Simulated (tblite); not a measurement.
# Run report: C3H6FO, geometry relaxation

System: C3H6FO, multiplicity 2, SMILES [CH2]C(C)(O)F.
Method: GFN2-xTB geometry optimisation, gas phase (tblite 0.8.0).

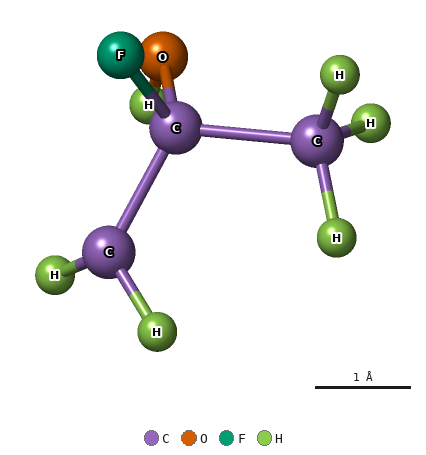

The structure as given in the input (ball-and-stick view, seen at a tilt).

The input:
```
{"job": {"kind": "relax", "xc": "GFN2-xTB", "basis": "xTB"}, "charge": 0, "multiplicity": 2}
C     -0.108597     0.307046     0.385457
C      1.179331    -0.365643    -0.089271
O     -0.161329     1.593613    -0.118699
F     -0.016301     0.453897     1.767341
C     -1.320148    -0.513479     0.107134
H      1.900179    -0.359992     0.741339
H      0.968532    -1.390693    -0.379813
H      1.529997     0.177969    -0.978527
H     -0.714311     1.723654    -0.920752
H     -1.147500    -1.574801    -0.110828
H     -2.130940    -0.030627    -0.444910
```

The first line tells a small driver script what to run in tblite; the rest is the geometry in Å.

Run on 1 CPU thread, shared host.

Launch command:
```bash
OMP_NUM_THREADS=1 python <driver script> task.json out
```

The program's output:
```
step      E/eV     max force
  0    -494.67608    1.285
  1    -494.73637    0.891
  2    -494.77798    0.699
  3    -494.81677    0.512
  4    -494.83993    0.327
  5    -494.84821    0.281
  6    -494.85809    0.297
  7    -494.86862    0.401
  8    -494.87894    0.350
  9    -494.88896    0.273
 10    -494.89894    0.261
 11    -494.90832    0.262
 12    -494.91596    0.224
 13    -494.92168    0.196
 14    -494.92731    0.213
 15    -494.93356    0.272
 16    -494.94017    0.294
 17    -494.94772    0.328
 18    -494.95744    0.417
 19    -494.97092    0.361
 20    -494.98179    1.012
 21    -494.99563    0.733
 22    -495.02719    0.757
 23    -495.04051    0.422
 24    -495.05649    0.781
 25    -495.07006    0.258
 26    -495.08436    0.259
 27    -495.09413    0.309
 28    -495.10222    0.327
 29    -495.10838    0.293
 30    -495.11379    0.183
 31    -495.11628    0.126
 32    -495.11865    0.115
 33    -495.11991    0.113
 34    -495.12224    0.131
 35    -495.12392    0.136
 36    -495.12571    0.107
 37    -495.12709    0.079
 38    -495.12830    0.080
 39    -495.12936    0.101
 40    -495.13037    0.104
 41    -495.13119    0.070
 42    -495.13178    0.061
 43    -495.13227    0.066
 44    -495.13281    0.067
 45    -495.13343    0.074
 46    -495.13418    0.087
 47    -495.13524    0.096
 48    -495.13684    0.112
 49    -495.13901    0.146
 50    -495.14150    0.165
 51    -495.14420    0.161
 52    -495.14662    0.172
 53    -495.14954    0.184
 54    -495.15315    0.222
 55    -495.15651    0.337
 56    -495.16049    0.258
 57    -495.16272    0.280
 58    -495.16539    0.121
 59    -495.16809    0.220
 60    -495.17057    0.280
 61    -495.17199    0.173
 62    -495.17307    0.146
 63    -495.17421    0.141
 64    -495.17845    0.119
 65    -495.17885    0.163
 66    -495.18022    0.128
 67    -495.18087    0.106
 68    -495.18174    0.075
 69    -495.18252    0.056
 70    -495.18324    0.074
 71    -495.18376    0.046
 72    -495.18420    0.067
 73    -495.18452    0.079
 74    -495.18490    0.069
 75    -495.18516    0.033
 76    -495.18540    0.056
 77    -495.18560    0.070
 78    -495.18573    0.046
 79    -495.18579    0.021
 80    -495.18581    0.010
 81    -495.18582    0.007
```

Trajectory as extended XYZ (Å, eV, eV/Å), 9 of the 28 frames kept, from step=0 to step=81:
```
11
Properties=species:S:1:pos:R:3:forces:R:3 step=0 energy=-494.67608
C    -0.1086    0.3070    0.3855   -0.4630  -0.1620  -0.0810
C     1.1793   -0.3656   -0.0893    0.2660  -0.3260  -0.1270
O    -0.1613    1.5936   -0.1187   -0.4350   0.9210  -0.4780
F    -0.0163    0.4539    1.7673    0.0480   0.1920   0.2000
C    -1.3201   -0.5135    0.1071    0.1160  -0.2820  -1.2480
H     1.9002   -0.3600    0.7413   -0.1100   0.1070  -0.5670
H     0.9685   -1.3907   -0.3798    0.2370  -0.1020   0.0530
H     1.5300    0.1780   -0.9785    0.1610  -0.1970   0.5200
H    -0.7143    1.7237   -0.9208    0.3170  -0.4830   0.8360
H    -1.1475   -1.5748   -0.1108   -0.3710   0.6090   0.4220
H    -2.1309   -0.0306   -0.4449    0.2340  -0.2770   0.4710
11
Properties=species:S:1:pos:R:3:forces:R:3 step=9 energy=-494.88896
C    -0.0982    0.3112    0.3395   -0.1200   0.0450  -0.1220
C     1.2187   -0.3717   -0.0986   -0.1800   0.0140   0.0340
O    -0.1707    1.6315   -0.0928    0.1310   0.0250  -0.1260
F    -0.0752    0.4202    1.7454   -0.0430  -0.1940  -0.0770
C    -1.2768   -0.4843   -0.0803    0.0420  -0.0570   0.0560
H     1.9421   -0.3391    0.7152   -0.0580   0.1010  -0.1450
H     1.0193   -1.4082   -0.3585    0.1380   0.0150   0.0160
H     1.6037    0.1545   -0.9728    0.0320  -0.0860   0.1800
H    -0.7531    1.6801   -0.8566   -0.0700   0.1070   0.0440
H    -1.2300   -1.5539    0.0087   -0.1190   0.0790   0.0350
H    -2.2010   -0.0192   -0.3908    0.2470  -0.0490   0.1040
11
Properties=species:S:1:pos:R:3:forces:R:3 step=21 energy=-494.99563
C    -0.0970    0.2489    0.1826    0.5540   0.2900   0.3240
C     1.2668   -0.3964   -0.1046   -0.2180  -0.0150  -0.0960
O    -0.0510    1.5426   -0.2593    0.4670  -0.1370  -0.1980
F    -0.1560    0.3658    1.6528   -0.2180  -0.2100  -0.2290
C    -1.2890   -0.5028   -0.2139   -0.0170  -0.4500   0.5500
H     1.9205   -0.2045    0.7393    0.0760   0.0240  -0.0320
H     1.2008   -1.4640   -0.2785   -0.1180  -0.0450   0.0720
H     1.6623    0.0897   -0.9927    0.0870  -0.0550   0.0390
H    -0.9130    1.8325   -0.5335   -0.6460   0.3470   0.0060
H    -1.3577   -1.5253    0.1487   -0.0230   0.3390  -0.3020
H    -2.2078    0.0346   -0.3822    0.0550  -0.0890  -0.1320
11
Properties=species:S:1:pos:R:3:forces:R:3 step=30 energy=-495.11379
C    -0.0861    0.2704    0.1813   -0.0680  -0.0570   0.0950
C     1.2561   -0.4120   -0.0946    0.0520   0.0180  -0.0240
O    -0.0921    1.5057   -0.4169    0.1440  -0.0700   0.0350
F    -0.1361    0.5055    1.6133    0.0010  -0.0020  -0.0620
C    -1.2913   -0.5214   -0.1357    0.0970   0.0000  -0.1230
H     1.9479   -0.1966    0.7186   -0.1070   0.0020  -0.0140
H     1.1563   -1.4883   -0.2030   -0.0670   0.0690   0.0300
H     1.6668    0.0170   -1.0045   -0.0480  -0.0630  -0.0430
H    -0.9317    1.9403   -0.2384   -0.0930   0.1550   0.0280
H    -1.3411   -1.5739    0.0414    0.0970  -0.0820   0.0790
H    -2.1697   -0.0259   -0.5031   -0.0080   0.0300   0.0010
11
Properties=species:S:1:pos:R:3:forces:R:3 step=42 energy=-495.13178
C    -0.0936    0.2835    0.1698   -0.0060   0.0180   0.0100
C     1.2419   -0.4124   -0.1002   -0.0280   0.0260  -0.0070
O    -0.0856    1.5326   -0.4009    0.0130  -0.0110   0.0160
F    -0.1674    0.4919    1.5978    0.0070  -0.0140   0.0480
C    -1.2666   -0.5348   -0.1834   -0.0180  -0.0060   0.0120
H     1.9363   -0.1694    0.6996    0.0090   0.0220  -0.0290
H     1.1142   -1.4889   -0.1547    0.0220   0.0230   0.0290
H     1.6367   -0.0389   -1.0394   -0.0040  -0.0140  -0.0240
H    -0.8949    2.0058   -0.1675    0.0320  -0.0090  -0.0120
H    -1.2728   -1.5736    0.0734   -0.0360  -0.0490  -0.0080
H    -2.1694   -0.0748   -0.5360    0.0100   0.0130  -0.0370
11
Properties=species:S:1:pos:R:3:forces:R:3 step=51 energy=-495.14420
C    -0.1076    0.2696    0.1857    0.0260   0.0200   0.0050
C     1.2380   -0.4051   -0.1044   -0.0320   0.0090   0.0090
O    -0.0624    1.5344   -0.3489   -0.0700   0.0410   0.0050
F    -0.1883    0.4268    1.6206    0.0190  -0.0280  -0.0960
C    -1.2737   -0.5434   -0.2098   -0.0460   0.0020   0.0170
H     1.9693   -0.0335    0.6096   -0.0050  -0.0120  -0.0330
H     1.1650   -1.4853   -0.0273   -0.0130   0.0340   0.0450
H     1.5505   -0.1243   -1.1072   -0.0480  -0.0370   0.0370
H    -0.8326    2.0602   -0.0934    0.0030  -0.1540   0.0270
H    -1.3324   -1.5711    0.0875    0.1000  -0.0140   0.0290
H    -2.1470   -0.1074   -0.6541    0.0660   0.1390  -0.0460
11
Properties=species:S:1:pos:R:3:forces:R:3 step=60 energy=-495.17057
C    -0.1156    0.2573    0.2046    0.0140   0.0290   0.0020
C     1.2291   -0.4013   -0.1067    0.0090   0.0030  -0.0110
O    -0.0834    1.5405   -0.2929    0.1860  -0.0780   0.0070
F    -0.1966    0.3535    1.6295    0.0190   0.0190  -0.0020
C    -1.2726   -0.5367   -0.2484    0.0460  -0.0320   0.0640
H     2.0060    0.1348    0.4341   -0.0220  -0.0180  -0.0240
H     1.2229   -1.4434    0.1958    0.0040   0.0110  -0.0270
H     1.4059   -0.3064   -1.1736    0.0330  -0.0850   0.0110
H    -0.8062    2.0517    0.0760   -0.2420   0.1290   0.0570
H    -1.3809   -1.5473    0.0935   -0.0180   0.0460  -0.0410
H    -2.0298   -0.0818   -0.8535   -0.0290  -0.0240  -0.0360
11
Properties=species:S:1:pos:R:3:forces:R:3 step=72 energy=-495.18420
C    -0.1109    0.2589    0.2376   -0.0080   0.0080   0.0120
C     1.2248   -0.4003   -0.1229   -0.0130   0.0120   0.0210
O    -0.0710    1.5720   -0.1654    0.0510   0.0100  -0.0340
F    -0.1711    0.2542    1.6613   -0.0200   0.0010   0.0360
C    -1.2707   -0.5004   -0.2628    0.0140  -0.0370   0.0160
H     2.0193    0.2427    0.2418    0.0600   0.0060   0.0260
H     1.2875   -1.3737    0.3507    0.0060  -0.0350  -0.0040
H     1.3063   -0.4970   -1.1986   -0.0150  -0.0120  -0.0620
H    -0.8677    2.0318    0.1223   -0.0650   0.0160   0.0100
H    -1.4478   -1.4947    0.0923    0.0150  -0.0060   0.0200
H    -1.9198   -0.0726   -0.9978   -0.0260   0.0370  -0.0420
11
Properties=species:S:1:pos:R:3:forces:R:3 step=81 energy=-495.18582
C    -0.1067    0.2642    0.2395   -0.0020   0.0010   0.0000
C     1.2265   -0.4007   -0.1204   -0.0040   0.0000   0.0020
O    -0.0706    1.5744   -0.1732    0.0060  -0.0010  -0.0040
F    -0.1723    0.2693    1.6654    0.0040  -0.0010   0.0010
C    -1.2653   -0.5015   -0.2560    0.0000  -0.0010   0.0010
H     2.0318    0.2100    0.2783   -0.0010   0.0030   0.0010
H     1.2678   -1.3947    0.3133   -0.0020  -0.0030   0.0000
H     1.3162   -0.4589   -1.2002    0.0040   0.0020  -0.0040
H    -0.8845    2.0245    0.0845   -0.0050   0.0010   0.0030
H    -1.4279   -1.4994    0.0966   -0.0010   0.0000   0.0030
H    -1.9361   -0.0663   -0.9692    0.0010   0.0000  -0.0040
```

Summary:

| quantity | value |
| --- | --- |
| outcome | converged |
| total energy | −495.1858 eV |
| peak memory | 0.18 GiB |

Time and hardware: the GFN2-xTB geometry optimisation behind this (11 atoms in its input) took 0.16 s of wall time on one thread of AMD EPYC 9R45. The machine was shared with other jobs, which can slow a run.
